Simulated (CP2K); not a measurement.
**C3H7BO (SMILES C=CCBO): GFN1-xTB**

Aim: the energy difference between two shapes of C3H7BO at GFN1-xTB, from 2 runs. 

Program for the calculation: CP2K 2026.2.

1 further run of the same task is left out (it didn't finish).

## (1) The molecule

C3H7BO: 12 atoms, total charge 0, spin state singlet. As SMILES, `C=CCBO`. Geometry: relaxed at GFN2-xTB. This is one conformer, not always the lowest.

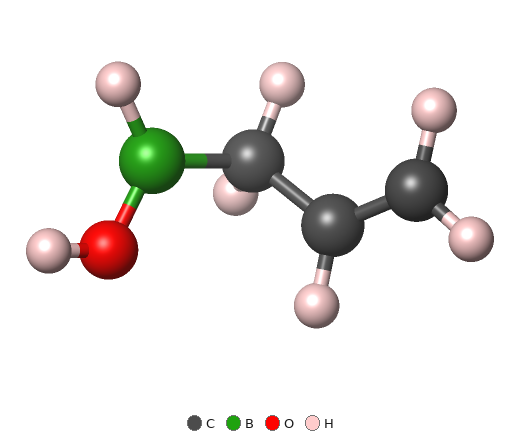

The structure, seen from a chosen angle (carbon dark grey, boron green, oxygen red, hydrogen pink).

## (2) Energy and gradient at GFN1-xTB

Contents of molecule.inp:

```
&GLOBAL
   PROJECT molecule
   RUN_TYPE ENERGY_FORCE
   PRINT_LEVEL MEDIUM
&END
&FORCE_EVAL
   METHOD Quickstep
   &DFT
      &QS
         METHOD XTB
         EPS_DEFAULT 1.0E-10
         &XTB
            GFN_TYPE 1
            CHECK_ATOMIC_CHARGES F
         &END
      &END
      &POISSON
         PERIODIC NONE
         POISSON_SOLVER ANALYTIC
      &END
      &SCF
         SCF_GUESS ATOMIC
         EPS_SCF 1.0E-06
         MAX_SCF 150
         &DIAGONALIZATION
            ALGORITHM STANDARD
         &END
         &MIXING
            METHOD BROYDEN_MIXING
            ALPHA 0.2
            NBUFFER 8
         &END
      &END
      &PRINT
         &MOMENTS
            PERIODIC F
            REFERENCE COM
            MAX_MOMENT 1
         &END
         &MO ON
            ENERGIES T
            OCCUPATION_NUMBERS T
            NDIGITS 6
            &EACH
               QS_SCF 0
            &END
            ADD_LAST NUMERIC
         &END
         &HIRSHFELD OFF
         &END
      &END
   &END
   &SUBSYS
      &CELL
         ABC 21.4 19.3 18.7
         PERIODIC NONE
      &END
      &COORD
         SCALED T
         C    0.40063738   0.54028031   0.52074171
         C    0.44369206   0.51270207   0.47897861
         C    0.48268037   0.45102694   0.49807754
         B    0.55375093   0.47342383   0.51103850
         O    0.58332009   0.50488238   0.45744385
         H    0.38973645   0.51870363   0.57243797
         H    0.37433925   0.58539793   0.50518128
         H    0.45407290   0.53565026   0.42756203
         H    0.48091262   0.41460207   0.45341337
         H    0.46289766   0.42534870   0.54479037
         H    0.57867290   0.46273627   0.56646043
         H    0.62566075   0.51912487   0.46482460
      &END
   &END
   &PRINT
      &FORCES ON
      &END
   &END
&END
```

The run is started by

```
$ OMP_NUM_THREADS=1 cp2k.psmp -i molecule.inp -o molecule.out
```

Output:

```text
CP2K| version string:                                       CP2K version 2026.2
 CP2K| Input file name                                              molecule.inp

 GLOBAL| Basis set file name                                           BASIS_SET
 GLOBAL| Potential file name                                           POTENTIAL
 GLOBAL| Coordinate file name                                      __STD_INPUT__
 GLOBAL| Method name                                                        CP2K
 GLOBAL| Project name                                                   molecule
 GLOBAL| Run type                                                   ENERGY_FORCE
 GLOBAL| FFT library                                                       FFTW3
 GLOBAL| Diagonalization library                                       ScaLAPACK
 GLOBAL| Global print level                                               MEDIUM
 GLOBAL| Total number of message passing processes                             1
 GLOBAL| Number of threads for this process                                    1
 GLOBAL| CPU model name                                                  UNKNOWN

 CELL| Volume [angstrom^3]:                                          7723.474000
 CELL| Vector a [angstrom]:      21.400     0.000     0.000   |a| =    21.400000
 CELL| Vector b [angstrom]:       0.000    19.300     0.000   |b| =    19.300000
 CELL| Vector c [angstrom]:       0.000     0.000    18.700   |c| =    18.700000
 CELL| Angle (b,c), alpha [degree]:                                    90.000000
 CELL| Angle (a,c), beta  [degree]:                                    90.000000
 CELL| Angle (a,b), gamma [degree]:                                    90.000000
 CELL| Numerically orthorhombic:                                             YES
 CELL| Periodicity                                                          NONE

 GENERATE|  Preliminary Number of Bonds generated:                             0
 GENERATE|  Achieved consistency in connectivity generation.

 xTB| Parameter file                                             xTB1_parameters
 xTB| Basis expansion STO-NG                                                   6
 xTB| Basis expansion STO-NG for Hydrogen                                      4
 xTB| Repulsive pair potential accuracy                               0.1000E-09
 xTB| Repulsive enhancement factor                                      0.000000
 xTB| Halogen interaction potential                                            T
 xTB| Halogen interaction potential cutoff radius                         20.000
 xTB| Nonbonded interactions                                                   F
 xTB| vdW potential type:                                              DFTD3(BJ)
 xTB| D3 Dispersion: Parameter                                         dftd3.dat
 xTB| Huckel constants ks kp kd                        1.850     2.250     2.000
 xTB| Huckel constants ksp k2sh                                  2.080     2.850
 xTB| Mataga-Nishimoto exponent                                            2.000
 xTB| Repulsion potential exponent                                         1.500
 xTB| Coordination number scaling kcn(s) kcn(p) kc     0.006    -0.003    -0.005
 xTB| Electronegativity scaling                                           -0.007
 xTB| Halogen potential scaling kxr kx2                          1.300     0.440
 xTB| SCC mixer:                                                       AUTO
 xTB| tblite accuracy:                                                 1.000E+00
 xTB| tblite SCC mixer damping:                                            0.400
 xTB| tblite SCC mixer iterations:                                           250
 xTB| tblite SCC mixer memory:                                               250
 xTB| tblite SCC mixer solver:                                         GVD
 xTB| tblite SCC mixer omega0:                                         1.000E-02
 xTB| tblite SCC mixer min weight:                                     1.000E+00
 xTB| tblite SCC mixer max weight:                                     1.000E+05
 xTB| tblite SCC mixer weight factor:                                  1.000E-02

 vdW POTENTIAL|                                                   Pair Potential
 vdW POTENTIAL|          DFT-D3 (Version 3.1)
 vdW POTENTIAL|          Potential Form: S. Grimme et al, JCP 132: 154104 (2010)
 vdW POTENTIAL|          BJ Damping: S. Grimme et al, JCC 32: 1456 (2011)
 vdW POTENTIAL|          Cutoff Radius [Bohr]:                             15.00
 vdW POTENTIAL|          s6 Scaling Factor:                               1.0000
 vdW POTENTIAL|          a1 Damping Factor:                               0.6300
 vdW POTENTIAL|          s8 Scaling Factor:                               2.4000
 vdW POTENTIAL|          a2 Damping Factor:                               5.0000
 vdW POTENTIAL|          Cutoff for CN calculation:                   0.1000E-05

 ATOMIC KIND INFORMATION

  1. Atomic kind: C                                     Number of atoms:       3

     Orbital Basis Set                                             Carbon_STO-6G

       Number of orbital shell sets:                                           2
       Number of orbital shells:                                               2
       Number of primitive Cartesian functions:                               12
       Number of Cartesian basis functions:                                    4
       Number of spherical basis functions:                                    4
       Norm type:                                                              2

[... 115 lines left out ...]
  Step     Update method      Time    Convergence         Total energy    Change
[... 50 lines left out ...]
  *** SCF run converged in    48 steps ***

  Core Hamiltonian energy:                                    -16.48100460900952
  Repulsive potential energy:                                   0.22228978896793
  Electronic energy:                                            0.03498584261280
  DFTB3 3rd order energy:                                       0.00256908484958
  Dispersion energy:                                           -0.00350224145787
  Correction for halogen bonding:                               0.00000000000000

  Total energy:                                               -16.22466213403708

 MULLIKEN POPULATION ANALYSIS

  # Atom   Element   Kind        Atomic population                    Net charge
       1     C          1                 4.106382                     -0.106382
       2     C          1                 4.001027                     -0.001027
       3     C          1                 4.140982                     -0.140982
[... 8 lines of this table left out ...]
      12     H          4                 0.647207                      0.352793
 # Total charge                          28.000000                      0.000000

 TB_DIPOLE| Dipole type                                             non-periodic
 TB_DIPOLE| Ref. Point [Bohr]      20.04746843      18.13161172      17.38934304
 TB_DIPOLE| Moment [a.u.]           0.65676089      -0.05262389       0.14734981
 TB_DIPOLE| Moment [Debye]          1.66931952      -0.13375657       0.37452582
 TB_DIPOLE| Derivative [a.u.]       0.00000000       0.00000000       0.00000000

 MO| EIGENVALUES AND OCCUPATION NUMBERS
 MO|
 MO|  Index      Eigenvalue [a.u.]        Eigenvalue [eV]             Occupation
 MO|      1              -0.790365             -21.506922               2.000000
 MO|      2              -0.656416             -17.861989               2.000000
 MO|      3              -0.635304             -17.287499               2.000000
[... 10 lines of this table left out ...]
 MO|     14              -0.413712             -11.257690               2.000000
 MO| Sum:                                                              28.000000
 MO| E(Fermi):           -0.413712 a.u.        -11.257690 eV

 ENERGY| Total FORCE_EVAL ( QS ) energy [hartree]            -16.224662103065565

 FORCES| Atomic forces [hartree/bohr]
 FORCES|   Atom     x               y               z               |f|
 FORCES|      1 -2.26085103E-04 -7.10647734E-04  1.93884599E-03   2.07732002E-03
 FORCES|      2  1.53972427E-03  1.63919057E-03 -2.55570518E-03   3.40430984E-03
 FORCES|      3  5.14800343E-03 -2.54818702E-05  1.85671828E-03   5.47265853E-03
[... 9 lines of this table left out ...]
 FORCES| Sum     1.21430643E-17 -1.22081165E-16 -1.70436582E-16
 FORCES| Total atomic force                                       2.09999745E-16

 MEMORY| Estimated peak process memory [MiB]                                 152

 -------------------------------------------------------------------------------
 ----                             MULTIGRID INFO                            ----
 -------------------------------------------------------------------------------
 total grid count     :          2756              cutoff [a.u.]            1.00

 -------------------------------------------------------------------------------
 -                                                                             -
 -                                T I M I N G                                  -
 -                                                                             -
 -------------------------------------------------------------------------------
 SUBROUTINE                       CALLS  ASD         SELF TIME        TOTAL TIME
                                MAXIMUM       AVERAGE  MAXIMUM  AVERAGE  MAXIMUM
 CP2K                                 1  1.0    0.006    0.006    0.216    0.216
 qs_init_subsys                       1  2.0    0.002    0.002    0.111    0.111
 qs_dispersion_pairpot_init           1  3.0    0.098    0.098    0.098    0.098
 qs_forces                            1  2.0    0.000    0.000    0.098    0.098
 qs_energies                          1  3.0    0.000    0.000    0.095    0.095
 scf_env_do_scf                       1  4.0    0.000    0.000    0.089    0.089
 scf_env_do_scf_inner_loop           48  5.0    0.003    0.003    0.088    0.088
 qs_scf_new_mos                      48  6.0    0.001    0.001    0.062    0.062
 cp_dbcsr_plus_fm_fm_t               50  8.0    0.001    0.001    0.034    0.034
 calculate_dm_sparse                 49  7.0    0.000    0.000    0.033    0.033
 dbcsr_multiply_generic              50  9.0    0.002    0.002    0.027    0.027
 eigensolver                         49  7.0    0.004    0.004    0.018    0.018
 qs_ks_update_qs_env                 48  6.0    0.000    0.000    0.017    0.017
 rebuild_ks_matrix                   49  6.9    0.000    0.000    0.015    0.015
 build_gfn1_xtb_ks_matrix            49  7.9    0.001    0.001    0.015    0.015
 -------------------------------------------------------------------------------

 -------------------------------------------------------------------------------
```

Wall time 0.6 s (1 thread of Arm Neoverse N1, shared host); peak memory 0.15 GiB.

(Part 1 of 2 ends here.)
